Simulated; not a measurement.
Start from this file.

Space group P1 (No. 1). a = 4.039 Å, b = 4.883 Å, c = 6.406 Å, α = 87.14°, β = 89.79°, γ = 85.46°
```csv
atom,site,symmetry,x,y,z
W,1a,1,0.0000,0.0000,0.0000
W,1a,1,0.9618,0.3894,0.5380
Se,1a,1,0.5702,0.8634,0.6719
Se,1a,1,0.5546,0.6346,0.1891
Se,1a,1,0.4622,0.3795,0.8537
Se,1a,1,0.4859,0.1308,0.3014
```

**Characterise the structure given above.**

It has the composition WSe2. There is no symmetry operation other than the lattice translations (P1). The atoms show no order inside the cell. Content of the cell: 2 W, 4 Se (Z = 2).

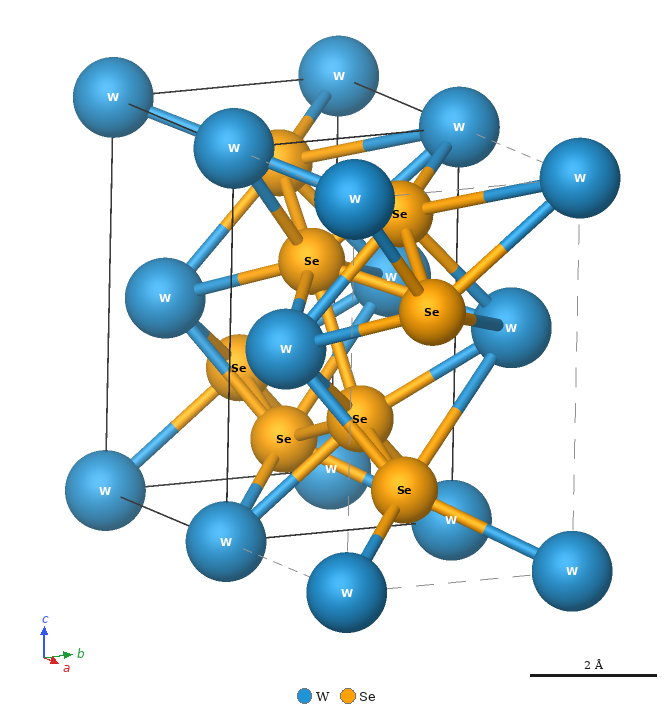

View slightly off an axis, drawn as a ball-and-stick model. A block of 2×1×1 cells is shown, with one simulation cell in solid outline.

The geometry is that of a made-up disordered cell, without relaxation. It went into a calculation with the program.

At this level of theory the cell isn't at rest (force components up to 2.1 eV/Å), so its distances can differ from those at equilibrium, the more so the softer the solid.

The run behind this (6 atoms in its input) took 70 s on 2 threads (processor not recorded). The program was a development build.
